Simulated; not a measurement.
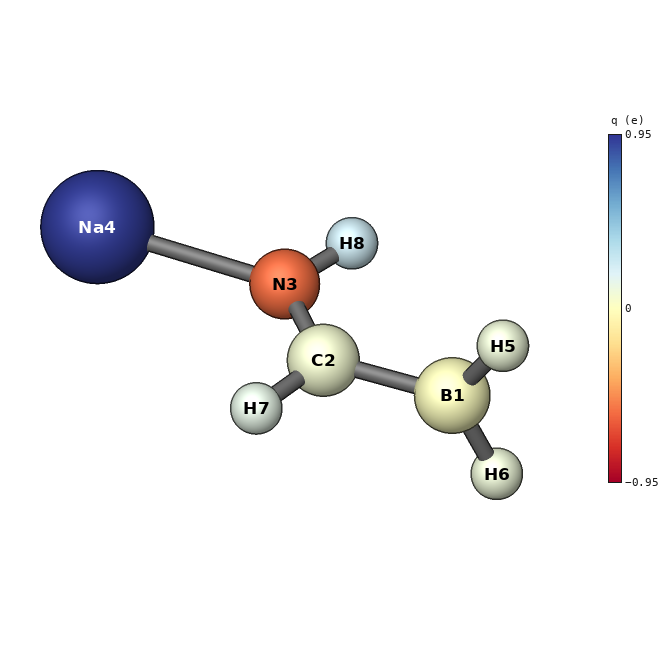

Atoms are coloured by their Mulliken charges. Charge +1, singlet. Computed geometry: PBE0-D4/def2-TZVP optimisation. No frequency run is at hand to confirm it as a minimum. Level of theory: RKS PBE0-D4/def2-TZVP.

Q: Which atom carries the highest charge (most positive or least negative)?

A: Na4 (0.93 e).

Q: And the lowest?

A: N3 (−0.56 e).

Give the Mulliken charges atom by atom.

```tsv
atom	value (e)
B1	0.01
C2	0.06
N3	−0.56
Na4	0.93
H5	0.09
H6	0.09
H7	0.14
H8	0.25
```

Mulliken values depend strongly on the basis set and can even reverse the polarity of a bond.

Timing: the PBE0-D4/def2-TZVP relaxation behind this (8 atoms in its input) took 31 s of wall time on 2 threads of Arm Neoverse V1. The host was shared, and the program was a development build.
